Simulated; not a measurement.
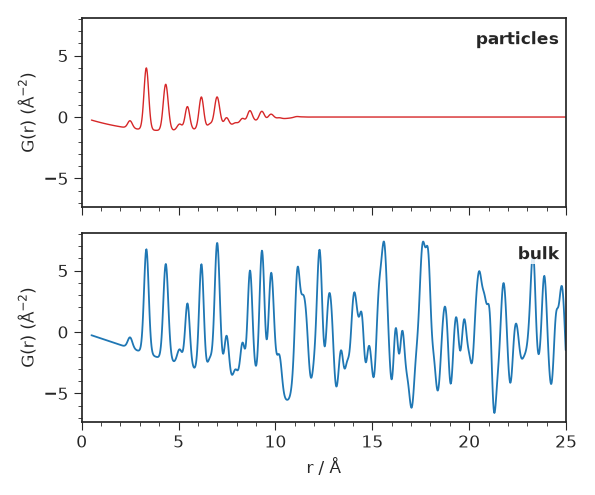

Simulated X-ray pair distribution function, G(r) = R(r)/r − 4πρ₀r, summed over the atomic distances of the structure with each pair weighted by the product of the atomic numbers (X-ray weights at Q = 0); every distance is a Gaussian of σ = 0.12 Å, for spherical particles of AcCrGe with the bulk structure: the bulk G(r) is multiplied by the envelope of a sphere of diameter D, 1 − 3r/2D + r³/2D³, with no surface relaxation. The number density is 0.0419 atoms per Å³. Basis of the simulation: the geometry relaxed at fixed volume with DFT LDA, scalar-relativistic, plane waves, PAW; the starting structure was generated, so it need not be a known form of this composition.

Estimate the particle diameter.

About 12 Å (1.2 nm): the signal is half of the bulk amplitude at r ≈ 4.2 Å and vanishes at r = D, fading from view somewhat earlier.

Roughly how many atoms does one particle hold?

About 38 (number density 0.0419 Å⁻³ times πD³/6).

Cost: the LDA fixed-volume relaxation behind this (3 atoms in its input) needed 41 s (wall time) on 4 threads (processor not recorded). The program was a development build.
